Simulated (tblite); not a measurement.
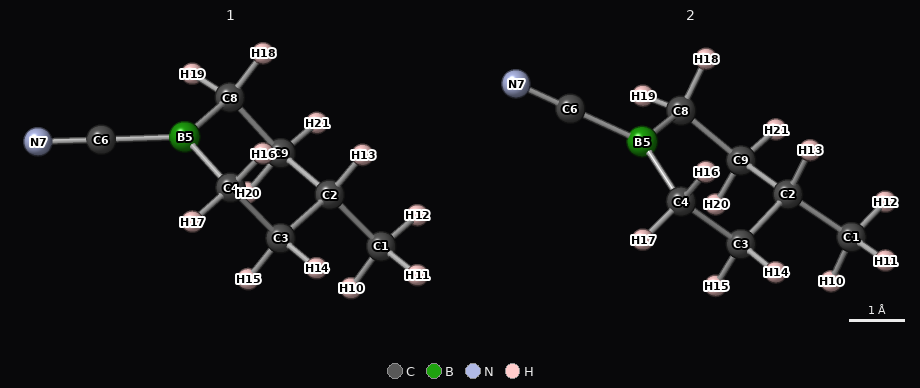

Two geometries of C$_{7}$H$_{12}$BN, drawn at one scale. One is the start of a relaxation, the other its converged end. Style: ball-and-stick. Shown from a free direction.

Method: GFN2-xTB geometry optimisation, gas phase in tblite 0.8.0. 

**Which of the two is the end point?**

Structure 2 is the relaxed one. The largest move after the best rigid fit is that of N7, 1.38 Å. By element the largest moves are N 1.38 Å, C 0.73 Å, H 0.50 Å, B 0.12 Å. Among the contacts that change: C1–H11 1.117 → 1.088 Å, C2–C3 1.559 → 1.530 Å, C1–H10 1.115 → 1.088 Å, B5–C8 1.596 → 1.572 Å. Bond angles that change, for instance: B5–C8–C9 109.5° → 114.1°, H18–C8–H19 109.3° → 104.9°, C4–B5–C8 116.3° → 120.1°. Among other motions, torsion angles change about B5–C8 by about 35°, C4–B5 by about 35°. After 81 geometry steps the energy has fallen by 5.72 kcal/mol.

Timing: the GFN2-xTB geometry optimisation behind this (21 atoms in its input) took 0.47 s on one thread of Intel Xeon 6975P-C, with a peak memory of 0.18 GiB. The host was shared, so the time is rough.
